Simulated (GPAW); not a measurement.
# Calculation of the molecule and its ions, with input and output: SnBNH6 (part 1 of 2)

System: SnBNH6, SMILES N[BH][SnH3].
Method: RPBE/real-space grid, scalar-relativistic datasets (GPAW 26.7.0).

The geometry comes from this level: GFN2-xTB.

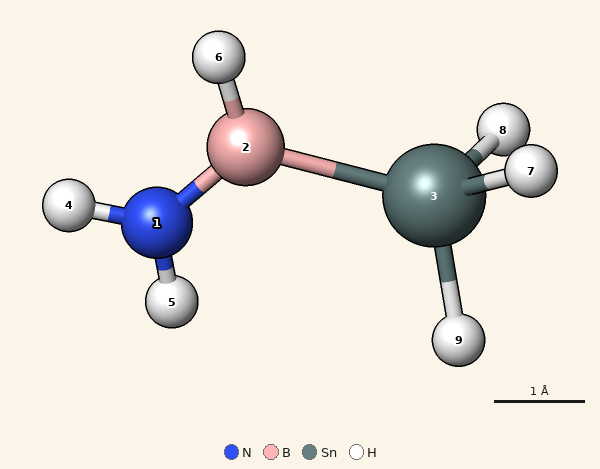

*The input geometry (ball-and-stick view, seen at a tilt; atoms are numbered from 1 in the order of the input). Sticks mark near contacts.*

Input (molecule.py):
```python
from ase import Atoms
from gpaw import GPAW

atoms = Atoms(['N', 'B', 'Sn', 'H', 'H', 'H', 'H', 'H', 'H'],
    positions=[[ -0.641520,   1.232410,  -1.041570],
               [  0.321460,   0.277240,  -0.859030],
               [  0.335960,  -0.915930,   0.987120],
               [ -0.710650,   1.805160,  -1.866900],
               [ -1.364610,   1.440160,  -0.372240],
               [  1.114290,   0.112130,  -1.700580],
               [  1.801120,  -1.207970,   1.720130],
               [ -0.290030,  -2.457090,   0.886470],
               [ -0.566030,  -0.286120,   2.246600]])
atoms.center(vacuum=4.5)

energies = {}
for name, charge, unpaired in [('neutral', 0, 0), ('oxidised', 1, 1)]:
    atoms.set_initial_magnetic_moments([unpaired / len(atoms)] * len(atoms))
    calc = GPAW(mode='fd',
                xc='RPBE',
                h=0.18,
                occupations={'name': 'fermi-dirac', 'width': 0.0, 'fixmagmom': unpaired > 0},
                charge=charge,
                maxiter=100,
                symmetry='off',
                txt='-')
    atoms.calc = calc
    energies[name] = atoms.get_potential_energy()
    print(f'{name:10} {energies[name]:12.5f} eV')

ip = energies['oxidised'] - energies['neutral']
print(f'Vertical IP = {ip:.3f} eV')
```

Machine: 1 thread of Arm Neoverse V1, 24 GiB of memory available, shared host.

Command:
```bash
python3 -u molecule.py | tee molecule.out
```

Output:
```
__  _  _
 | _ |_)|_||  |
 |__||  | ||/\| - 26.7.0

units:  Angstrom and eV
cores:  1
OpenMP: False

Versions:
  Python: 3.12.14
  ASE:    3.29.0
  Numpy:  2.5.5
  Scipy:  1.18.1
  Libxc:  7.0.0

        _gpaw.cpython-312-aarch64-linux-gnu.so

Input parameters:
  mode=FD(),
  charge=0.0,
  h=0.18,
  maxiter=100,
  occupations=Occupations(name='fermi-dirac', width=0.0, fixmagmom=False),
  symmetry=Symmetry(point_group=False, time_reversal=False),
  xc=XC(name='RPBE')

Diagonalizing LCAO Hamiltonian
Converting LCAO to fd mode
         .-----------------------------.
        /|                             |
       / |                             |
      /  |                             |
     /   |                             |
    /    |                             |
   /     |                             |
  /      |                             |
 *       |                             |
 |       |        H                    |
 |       |                             |
 |       |          Sn H               |
 |       |       H                     |
 |       |         N B                 |
 |       |            H                |
 |       |                             |
 |       .-----------------------------.
 |      /                             /
 |     /                             /
 |    /                             /
 |   /                             /
 |  /                             /
 | /                             /
 |/                             /
 *-----------------------------*

Atoms  # Å, Bohr magnetons
|   | symbol |        x |        y |        z |    initial magnetic moments |
|---|--------|----------|----------|----------|-----------------------------|
| 0 |      N | 5.223090 | 8.189500 | 5.325330 | ( 0.0000,  0.0000,  0.0000) |
| 1 |      B | 6.186070 | 7.234330 | 5.507870 | ( 0.0000,  0.0000,  0.0000) |
| 2 |     Sn | 6.200570 | 6.041160 | 7.354020 | ( 0.0000,  0.0000,  0.0000) |
| 3 |      H | 5.153960 | 8.762250 | 4.500000 | ( 0.0000,  0.0000,  0.0000) |
| 4 |      H | 4.500000 | 8.397250 | 5.994660 | ( 0.0000,  0.0000,  0.0000) |
| 5 |      H | 6.978900 | 7.069220 | 4.666320 | ( 0.0000,  0.0000,  0.0000) |
| 6 |      H | 7.665730 | 5.749120 | 8.087030 | ( 0.0000,  0.0000,  0.0000) |
| 7 |      H | 5.574580 | 4.500000 | 7.253370 | ( 0.0000,  0.0000,  0.0000) |
| 8 |      H | 5.298580 | 6.670970 | 8.613500 | ( 0.0000,  0.0000,  0.0000) |

Unit cell  # Å
| periodic |         x |         y |         z |   lengths |    angles |
|----------|-----------|-----------|-----------|-----------|-----------|
|       no | 12.165730 |  0.000000 |  0.000000 | 12.165730 | 90.000000 |
|       no |  0.000000 | 13.262250 |  0.000000 | 13.262250 | 90.000000 |
|       no |  0.000000 |  0.000000 | 13.113500 | 13.113500 | 90.000000 |

Number of symmetries: 1
Symmetry operations  # r_c * U_cc + t_c -> r_c
|   | kind |            matrix            |
|---|------|------------------------------|
| 0 |  E   |  1, 0, 0,  0, 1, 0,  0, 0, 1 |

BZ-sampling:
  Number of BZ points: 1
  Number of IBZ points: 1

  Monkhorst-Pack size: [1, 1, 1]
  Monkhorst-Pack shift: [0, 0, 0]

K-points  # in reciprocal-cell coordinates
|   |                                coordinates |     weight |
|---|--------------------------------------------|------------|
| 0 | (  0.00000000,   0.00000000,   0.00000000) | 1.00000000 |

Uniform wave function grid shape: (np.int64(67), np.int64(71), np.int64(71))
Spin-components: 1 (collinear spins)
Bands:           21
Projectors:      34
Spin-degeneracy: 2
Datatype:        float64

  Storage: CPU
  Wave functions: 56_741_496 bytes (56_741_496 per core)

Parallelization:
  kpt:    1
  domain: 1
  band:   1

Density:
  Valence electrons: 28.0
  Components: 1
  Grid points: [68 72 72]
  Charge: 0.0  # |e|

Potential:
  Grid points: [68 72 72]

species:
  N:
    name:    Nitrogen
    Z:       7.0
    valence: 5
    core:    2
    charge:  0.0  # [|e|]
    file:    N.RPBE.gz
    compensation charges:
      type: gauss
      rc: 0.18  # [Å]
      lmax: 2
    cutoffs:
      filter: 1.11  # [Å]
      core: 0.96  # [Å]
    projectors
    | kind |    occ | energy [eV] | rcut [Å] |
    |------|--------|-------------|----------|
    |   2s |  2.000 |     -18.658 |    0.603 |
    |   2p |  3.000 |      -7.050 |    0.529 |
    |    s |        |       8.553 |    0.603 |
    |    p |        |      20.161 |    0.529 |
    |    d |        |       0.000 |    0.577 |

    Using partial waves for N as LCAO basis

  B:
    name:    Boron
    Z:       5.0
    valence: 3
    core:    2
    charge:  0.0  # [|e|]
    file:    B.RPBE.gz
    compensation charges:
      type: gauss
      rc: 0.20  # [Å]
      lmax: 2
    cutoffs:
      filter: 1.14  # [Å]
      core: 1.38  # [Å]
    projectors
    | kind |    occ | energy [eV] | rcut [Å] |
    |------|--------|-------------|----------|
    |   2s |  2.000 |      -9.489 |    0.635 |
    |   2p |  1.000 |      -3.587 |    0.635 |
    |    s |        |      17.723 |    0.635 |
    |    p |        |      23.625 |    0.635 |
    |    d |        |       0.000 |    0.635 |

    Using partial waves for B as LCAO basis

  Sn:
    name:    Tin
    Z:       50.0
    valence: 14
    core:    36
    charge:  0.0  # [|e|]
    file:    Sn.RPBE.gz
    compensation charges:
      type: gauss
      rc: 0.38  # [Å]
      lmax: 2
    cutoffs:
      filter: 2.23  # [Å]
      core: 2.35  # [Å]
    projectors
    | kind |    occ | energy [eV] | rcut [Å] |
    |------|--------|-------------|----------|
    |   5s |  2.000 |     -10.465 |    1.201 |
    |   5p |  2.000 |      -3.644 |    1.270 |
    |   4d | 10.000 |     -25.852 |    1.185 |
    |    s |        |      16.747 |    1.201 |
    |    p |        |      23.567 |    1.270 |
    |    d |        |       1.359 |    1.185 |

    Using partial waves for Sn as LCAO basis

  H:
    name:    Hydrogen
    Z:       1.0
    valence: 1
    core:    0
    charge:  0.0  # [|e|]
    file:    H.RPBE.gz
    compensation charges:
      type: gauss
      rc: 0.15  # [Å]
      lmax: 2
    cutoffs:
      filter: 0.85  # [Å]
      core: 0.53  # [Å]
    projectors
    | kind |    occ | energy [eV] | rcut [Å] |
    |------|--------|-------------|----------|
    |   1s |  1.000 |      -6.572 |    0.476 |
    |    s |        |      20.639 |    0.476 |
    |    p |        |       0.000 |    0.476 |

    Using partial waves for H as LCAO basis

Reference energy: -170250.255542  # eV

eigensolver:
  PPCG
  Converge bands: occupied
  niter=2

density mixing:
  MSR1-Mixer
  Pratt-step length: 0.05
  Maximum mixing coefficient: 0.75
  Old densities: 10
  SVD Regularization: 0.005
  Good broyden scale: 1.0
  Trust region scale: 1.0
  Backstep threshold: 4.0
  History deletion threshold: 6.0
  Fourier metric: weight=20.0, sigma=0.015

occupation numbers:
  # Zero width

FastPoissonSolver using
    Stencil: 6*3+1=19 point O(h^6) finite-difference Laplacian
    FFT axes: []
    FST axes: [np.int64(0), np.int64(1), np.int64(2)]

xc functional:
  name: RPBE with 2 nearest neighbor stencil
interpolation: tri-quintic # 5. degree polynomial

Initialization done in: 2.732 s

convergence criteria:
- Maximum [total energy] change in last 3 cyles: 0.0005 eV / valence electron
- Maximum integral of absolute [dens]ity change: 0.0001 electrons / valence electron
- Maximum integral of absolute [eigenst]ate change: 4e-08 eV^2 / valence electron
maximum number of iterations: 100

SCF iterations
|iter     |     time |      energy | eigst |  dens |
|---------|----------|-------------|-------|-------|
|iter:   1| 00:00:05 |  -42.020430 | +1.05 |       |
|iter:   2| 00:00:07 |  -41.411844 | -0.12 | -0.72 |
|iter:   3| 00:00:09 |  -38.128584 | +0.30 | -0.76 |
|iter:   4| 00:00:12 |  -38.101665 | -0.34 | -1.44 |
|iter:   5| 00:00:14 |  -38.103078 | -1.45 | -1.84 |
|iter:   6| 00:00:17 |  -38.105836c| -2.03 | -2.19 |
|iter:   7| 00:00:19 |  -38.106180c| -2.90 | -2.75 |
|iter:   8| 00:00:22 |  -38.106260c| -3.51 | -3.18 |
|iter:   9| 00:00:24 |  -38.106272c| -4.10 | -3.81 |
|iter:  10| 00:00:27 |  -38.106275c| -4.69 | -4.28c|
|iter:  11| 00:00:29 |  -38.106276c| -5.12 | -4.75c|
|iter:  12| 00:00:32 |  -38.106277c| -5.70 | -5.00c|
|iter:  13| 00:00:34 |  -38.106277c| -6.15 | -5.43c|
|iter:  14| 00:00:36 |  -38.106277c| -6.61 | -5.74c|
|iter:  15| 00:00:39 |  -38.106277c| -7.14 | -5.88c|
|iter:  16| 00:00:40 |  -38.106277c| -7.51c| -6.27c|

Converged in 16 steps
SCF loop duration: 37.512 s (2.345 s/step)
Energy contributions relative to reference atoms: (reference = -170250.255542)

Energy contributions:
  Kinetic:          48.754506
  Coulomb:         -51.756642
  Zero:              0.411441
  External:          0.000000
  Xc:              -35.515581
  Entropy:           0.000000
  Spinorbit:         0.000000
  ----------------------------
  Free energy:     -38.106277
  Extrapolated:    -38.106277

dipole moment: (-0.280083, 0.492593, -0.392548)  # |e|*Ang

Fermi level: -4.084
Eigenvalues  # (at kpt = [0.000, 0.000, 0.000])
| band index |      eig [eV] | occ [0-2] |
|------------|---------------|-----------|
|          0 |       -24.971 |     2.000 |
|        ... |               |           |
|          6 |       -13.564 |     2.000 |
|          7 |       -13.184 |     2.000 |
|          8 |       -12.079 |     2.000 |
|          9 |        -9.531 |     2.000 |
|         10 |        -7.977 |     2.000 |
|         11 |        -7.277 |     2.000 |
|         12 |        -7.198 |     2.000 |
|         13 |        -6.572 |     2.000 |
|         14 |        -1.596 |     0.000 |
|         15 |        -0.850 |     0.000 |
|         16 |        -0.114 |     0.000 |
|         17 |         0.181 |     0.000 |
|         18 |         0.195 |     0.000 |
|         19 |         0.420 |     0.000 |
|         20 |         0.500 |     0.000 |
```

Run time: the GPAW run behind this (9 atoms in its input) took 2.6 min (wall time) on one thread of Arm Neoverse V1. The machine was shared with other jobs.
